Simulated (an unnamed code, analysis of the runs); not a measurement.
# Scatterers in a linear Na chain, part 5 of 5

Which defect blocks the current most, and in which spin?

unnamed code; DFT LDA, plane waves, PAW; relaxation of a chain's period (the session's first sound run).

So far, conductance of the junction (G₀): step 5 (transmission between the leads, 14 atoms, spin none) 0.304; step 8 (transmission, 12 atoms, spin collinear) 0.746. Also absolute moment (μB): step 7 (relaxation of the scattering region, 12 atoms, spin …) 9.70; step 8 9.74.

## (9) Conductance and thermopower from T(E), 12 atoms

This step: Landauer integrals over the computed T(E), interpolated linearly between its energies (analysis of the runs above).

Numbers from this step:

```yaml
conductance_at_300_k_interpolated_from_t_e: 0.7809 G₀
thermopower_at_300_k: -4.999 μV/K
lorenz_number_over_l0: 1.010
spin_polarisation_of_the_transmission: 27.32 %
```

T(E) held rigid; rough near sharp steps of T(E). Table of conductance at 300 K by shift of the leads' level:

| shift of the leads' level (eV) | conductance at 300 K (G₀) |
| --- | --- |
| -0.8 | 0.0542 |
| -0.6 | 0.190 |
| -0.4 | 0.439 |
| -0.2 | 0.669 |
| 0.0 | 0.781 |
| 0.2 | 0.955 |
| 0.4 | 0.988 |
| 0.6 | 0.999 |
| 0.8 | 0.994 |
| 1.0 | 0.975 |
| 1.2 | 0.938 |
| 1.4 | 0.885 |
| 1.6 | 0.821 |

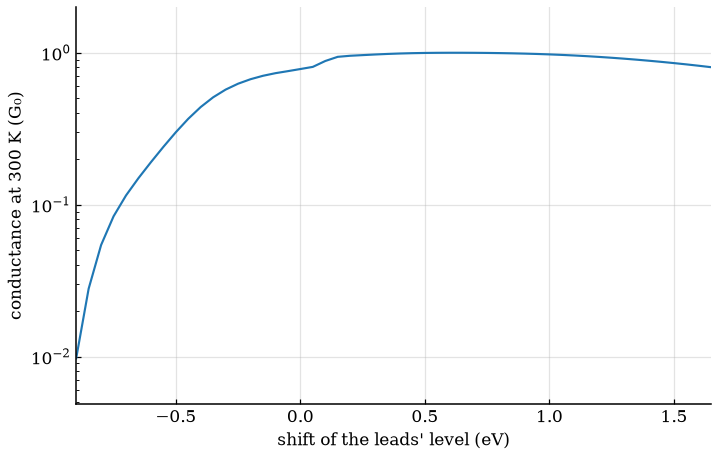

Conductance at 300 K, plotted against shift of the leads' level.

T(E) held rigid; rough near sharp steps of T(E). Table of thermopower at 300 K by shift of the leads' level:

| shift of the leads' level (eV) | thermopower at 300 K (μV/K) |
| --- | --- |
| -0.8 | -75.5 |
| -0.6 | -34.9 |
| -0.4 | -23.6 |
| -0.2 | -8.72 |
| 0.0 | -5.00 |
| 0.2 | -1.92 |
| 0.4 | -0.857 |
| 0.6 | -0.0571 |
| 0.8 | 0.432 |
| 1.0 | 1.04 |
| 1.2 | 1.77 |
| 1.4 | 2.45 |
| 1.6 | 3.14 |

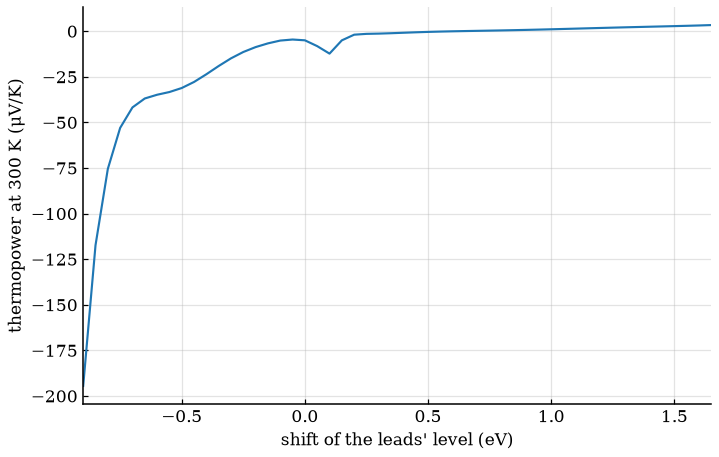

Thermopower at 300 K, plotted against shift of the leads' level.

The two levels move by half the bias each and T(E) is held rigid. The current from the zero-bias T(E) by bias:

| bias (V) | current from the zero-bias T(E) (μA) |
| --- | --- |
| 0.000 | 0 |
| 0.100 | 6.05 |
| 0.200 | 12.2 |
| 0.300 | 18.5 |
| 0.400 | 24.9 |
| 0.500 | 31.1 |
| 0.600 | 37.2 |
| 0.700 | 43.1 |
| 0.800 | 48.7 |
| 0.900 | 54.1 |
| 1.000 | 59.3 |
| 1.100 | 64.2 |
| 1.200 | 68.9 |
| 1.300 | 73.4 |
| 1.400 | 77.8 |
| 1.500 | 82.0 |
| 1.600 | 86.1 |
| 1.700 | 90.1 |
| 1.800 | 94.0 |
| 1.900 | 97.9 |
| 2.000 | 102 |

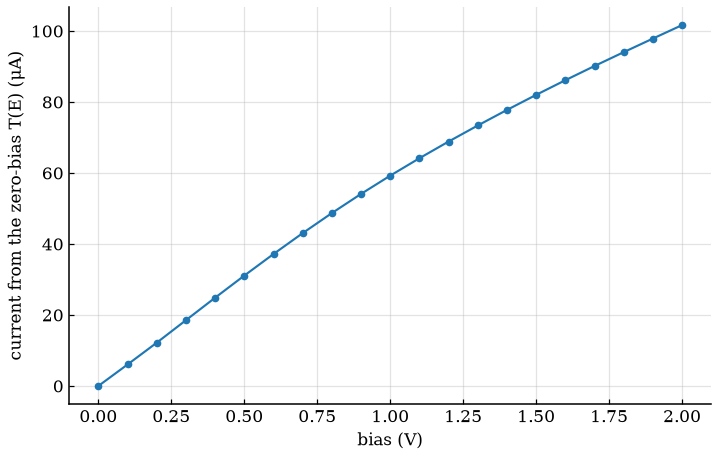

Current from the zero-bias T(E), plotted against bias.

The thermopower is -5.00 μV/K. The Lorenz ratio is 1.01, where the Wiedemann-Franz law gives 1. Moving the level by up to 0.1 eV either way gives -12 to -4.6 μV/K.

## (10) A repeat with changed settings: output.transmission.reduced_basis = false

This step: DFT LDA, plane waves, PAW; transmission of a junction in a chain; changed: output.transmission.reduced_basis = false (unnamed code).

System of this step: linear Na chain, HH set into the chain. The cell holds 14 atoms: 12 Na and 2 H. Its edges and angles: a = 7.500 Å, b = 7.500 Å, c = 40.622 Å, α = 90.0°, β = 90.0°, γ = 90.0°. Regions: held atoms, 7 atoms (7 Na); free atoms, 7 atoms (5 Na and 2 H). Vacuum lies along a and b. The structure's axis is c.

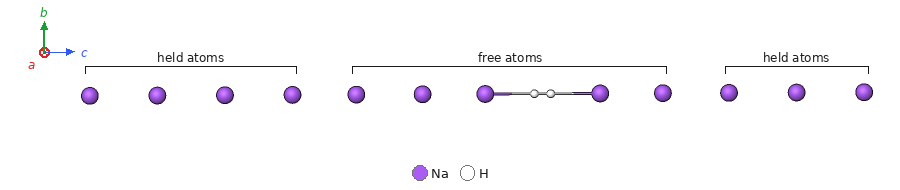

The cell of this step (sodium purple, hydrogen white).

The atoms of the transmission run (HH set into the chain) are kept and the input is varied, to see whether the result depends on it.

Contents of input.yaml:

```yaml
crystal:
  lattice:
    - [7.5, 0.0, 0.0]
    - [0.0, 7.5, 0.0]
    - [0.0, 0.0, 40.6222367835]
  atoms:
    - { symbol: Na, position: [0.5, 0.5, 0.0] }
    - { symbol: Na, position: [0.5, 0.5, 0.080245123] }
    - { symbol: Na, position: [0.5, 0.5, 0.160490247] }
    - { symbol: Na, position: [0.5, 0.5, 0.24073537] }
    - { symbol: Na, position: [0.5, 0.5, 0.3165827466] }
    - { symbol: Na, position: [0.5, 0.5, 0.3952566986] }
    - { symbol: Na, position: [0.5, 0.5, 0.4697118293] }
    - { symbol: Na, position: [0.5, 0.5, 0.606274862] }
    - { symbol: Na, position: [0.5, 0.5, 0.6807196799] }
    - { symbol: Na, position: [0.5, 0.5, 0.75926463] }
    - { symbol: Na, position: [0.5, 0.5, 0.839509753] }
    - { symbol: Na, position: [0.5, 0.5, 0.919754877] }
    - { symbol: H, position: [0.5, 0.5, 0.5280806658] }
    - { symbol: H, position: [0.5, 0.5, 0.5474980491] }
kpoints:
  mp_grid: { grid: [1, 1, 3] }
scf:
  occupations: { method: fermi_dirac, width: 0.05 }
hamiltonian:
  xc: lda
output:
  transmission:
    e_range: [-2, 2]
    de: 0.035
    kmesh: [1, 1]
    reduced_basis: false
    leads: [[11, 0]]
  dos: { projected: true, e_range: [-4, 3] }
  write_potential: true
  write_density: true
  volumetric_format: npy
```

Run with:

```console
> dft run input.yaml --threads 4 --pin off --max-ram 8192MiB --backend cpu --events-out ev --progress --plain --runs-dir out
```

Numbers of over 12 decimals in the logs are rounded to 6 here.

Output:

```text
[...]
Crystal: 14 atoms, lattice volume = 2285.001 Å³
Basis set: ecut = 420 eV, 44703 PW (Γ)
Bands: 69, of which v1, the nominal top of the filled ones, is band 55 counted from 1 (54 counted from 0)
Symmetry: 8 space group operations
[...]
k-points: 2 of 3 (time reversal used)
[...]
SCF iter   1: F=—  HF=-17623.454231 eV  |F-HF|=—  |Δ(HF+E_count)|=         —  Δρ=3.14e-3  dr2=6.64e-1  ethr=1.77e-3  ⟨swp⟩=9.5  Hψ=620  notcnv=0
[...]
SCF iter   8: F=-17623.340724 eV  HF=-17623.340724 eV  |F-HF|=8.69e-9  |Δ(HF+E_count)|=   1.09e-8  Δρ=4.50e-7  dr2=1.73e-8  ethr=9.09e-11  ⟨swp⟩=61.5  Hψ=916  notcnv=0
SCF 1 converged in 8 iterations: F = -17623.340724 eV  dr2 = 1.73e-8
[...]
transmission: 13 of 54 steps passed
transmission: 21 of 54 steps passed
[...]
transmission: 54 of 54 steps passed
SCF converged after 8 iterations
Free energy (F): -17623.340724 eV
[...]
Internal energy: -17623.292623 eV  (E = F + TS)
E sigma→0 (E₀):  -17623.316674 eV
Entropy (-TS):   -0.048102 eV (-3.436 meV/atom)
Fermi energy:    -2.273276 eV
[...]
--- Band table (eV) ---
  k-point 0: bands = [... 51 lower, -3.0085, -2.8888, -2.6290, -2.4565, -2.0767, -1.8511, -1.3360, -1.0988, ... 10 higher]
  k-point 1: bands = [... 51 lower, -3.0320, -2.8533, -2.6806, -2.3896, -2.1590, -1.7571, -1.4511, -0.9692, ... 10 higher]
--- Transmission ---
  basis      : 497 plane waves across, 54 finite elements along
  points     : 1, standing for a mesh of 1 x 1
[...]
filled         : 3.7 meV over the level at which it is neutral
    channels       : 1.000000e0 a spin
[...]
junction   : crystal 0 to crystal 0, 1.63 to 38.99 Å
    transmission   : 3.069035e-1 a spin
    conductance    : 4.1873e13 S/m² at 300 K (4.1848e13 on every other energy)
[...]
resistance     : 1.6622e-2 Ω µm² beyond half of each lead's own
```

It took 4.2 min on 4 threads of Intel Xeon Platinum 8259CL at 2.50GHz (Skylake/Cascade Lake), shared host; peak memory 3.3 GiB.

Numbers from this step:

* energy at zero smearing: -17623.3167 eV
* step of the lead's Hamiltonian: 4 meV
* conductance of the junction: 0.3040 G₀

Transmission, one spin against energy, zero at the Fermi level:

| energy (eV) | transmission, one spin |
| --- | --- |
| -2.000 | 0 |
| -1.790 | 0 |
| -1.615 | 0 |
| -1.405 | 0 |
| -1.195 | 0 |
| -0.985 | 0 |
| -0.880 | 0.170 |
| -0.810 | 0.111 |
| -0.600 | 0.176 |
| -0.390 | 0.198 |
| -0.215 | 0.245 |
| -0.005 | 0.307 |
| 0.205 | 0.275 |
| 0.415 | 0.264 |
| 0.590 | 0.295 |
| 0.800 | 0.340 |
| 1.010 | 0.361 |
| 1.185 | 0.376 |
| 1.395 | 0.411 |
| 1.605 | 0.449 |
| 1.815 | 0.462 |

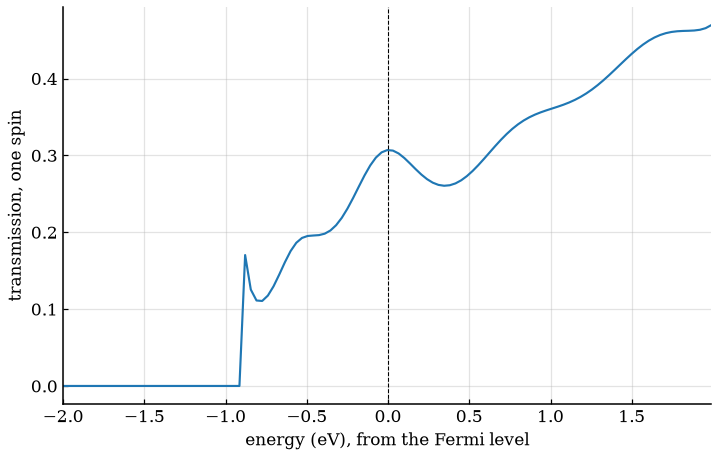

Transmission, one spin against energy.

The open channels of the lead, one spin by energy, zero at the Fermi level:

| energy (eV) | open channels of the lead, one spin |
| --- | --- |
| -0.985 | 0 |
| -0.810 | 1 |
| -0.600 | 1 |
| -0.390 | 1 |
| -0.215 | 1 |
| -0.005 | 1 |
| 0.205 | 1 |
| 0.415 | 1 |
| 0.590 | 1 |
| 0.800 | 1 |
| 1.010 | 1 |
| 1.185 | 1 |
| 1.395 | 1 |
| 1.605 | 1 |
| 1.815 | 1 |

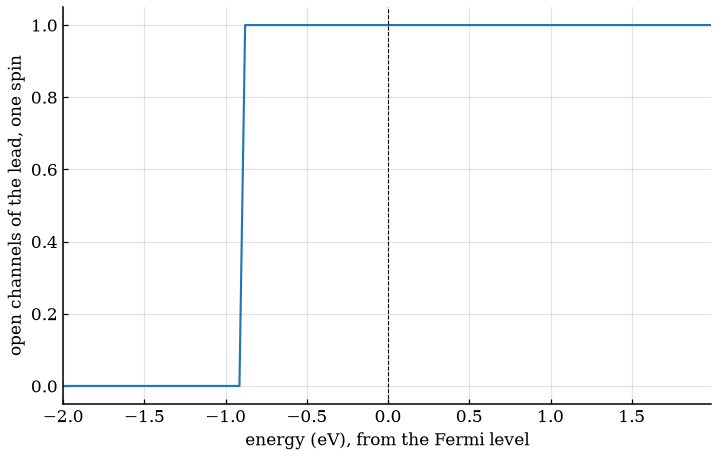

Open channels of the lead, one spin, plotted against energy.

It took 4.2 min against 26 s for the run it varies, and the conductance is 0.304 G₀ against 0.304 G₀.

The transmission at the energy nearest the Fermi level, one spin, channels at the energy nearest the Fermi level, one spin, step of the lead's Hamiltonian and conductance of the junction stay within 0.2 % plus 0.001 of the run it varies.

## (11) What came out

```yaml
conductance_of_the_perfect_wire: 1.000 G₀
conductance_hh_set_into_the_chain: 0.304 G₀
thermopower_hh_set_into_the_chain: -0.733 μV/K
conductance_two_na_replaced_by_mn_2_periods_apart: 0.746 G₀
thermopower_two_na_replaced_by_mn_2_periods_apart: -5.00 μV/K
spin_polarisation_of_t_at_the_fermi_level_two_na_replaced_by_mn_2_periods_apart: 27.3 %
```

In words: The lowest conductance comes with HH set into the chain (0.304 G₀) and the highest with two Na replaced by Mn, 2 periods apart (0.746 G₀). With HH set into the chain, 30 % of the conductance of that run's own lead (1.000 G₀) is left. With two Na replaced by Mn, 2 periods apart, 75 % of the conductance of that run's own lead (1.000 G₀) is left. A plain interpolation of the computed T(E) gives 0.781 G₀ for that run; the program's 0.746 G₀ comes from its own average, which also places band edges between the computed energies. Transport is coherent and elastic here: the atoms are frozen, so scattering by vibrations plays no part. No search over magnetic orders was made; another may lie lower. In 1 run the program finds the step of the lead's Hamiltonian too large, so longer leads may change the transmission. One term of the program's error estimate for a conductance, of a junction or of the perfect wire, reaches 13 % in this session. The lead's cell of one atom keeps the chain straight and evenly spaced; a zigzag or dimerised form may lie lower.

[Logs are printed without paths, hosts, clocks, repeated set-up lines and the standing remarks that a program may print on its own settings, such as how far it seeks lower states.]

[Hosts, paths, dates, database ids (printed as entryN), source tags and the programs' standing remarks are cut or masked in the printed files.]
